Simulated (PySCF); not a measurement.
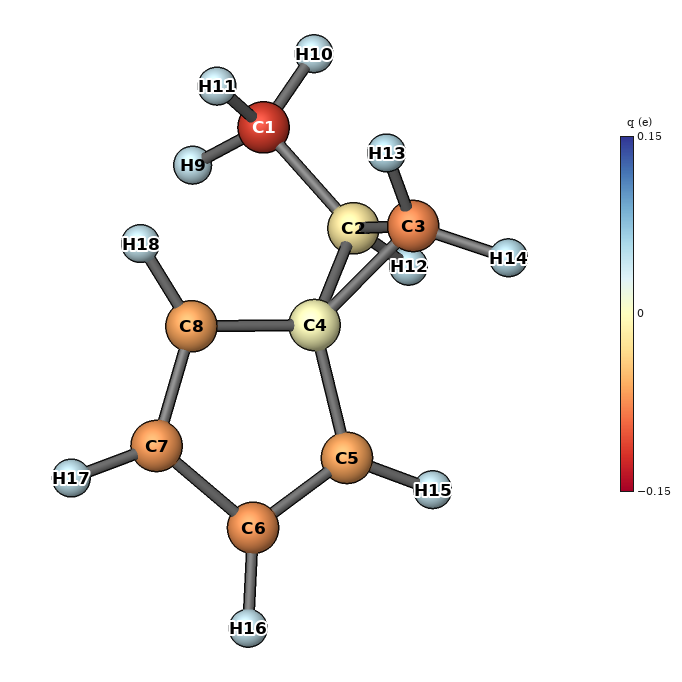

Atoms are coloured by their Hirshfeld charges. The computed structure is the end point of a GFN2-xTB optimisation. No frequency run is at hand to confirm it as a minimum. Properties computed with PBE0/pcSseg-1, gas phase (PySCF 2.14.0).

Q: Which atom carries the highest charge (most positive or least negative)?

A: H12, H13, H14, H15, H16, H17, H18 (0.05 e).

Q: And the lowest?

A: C1 (−0.11 e).

List the Hirshfeld charges.

| atom | value (e) |
| --- | --- |
| C1 | −0.11 |
| C2 | −0.02 |
| C3 | −0.08 |
| C4 | 0.00 |
| C5 | −0.06 |
| C6 | −0.07 |
| C7 | −0.07 |
| C8 | −0.06 |
| H9 | 0.04 |
| H10 | 0.04 |
| H11 | 0.04 |
| H12 | 0.05 |
| H13 | 0.05 |
| H14 | 0.05 |
| H15 | 0.05 |
| H16 | 0.05 |
| H17 | 0.05 |
| H18 | 0.05 |

The PBE0/pcSseg-1 NMR shielding run behind this (18 atoms in its input) needed 42 s (wall time) on one thread (processor not recorded).
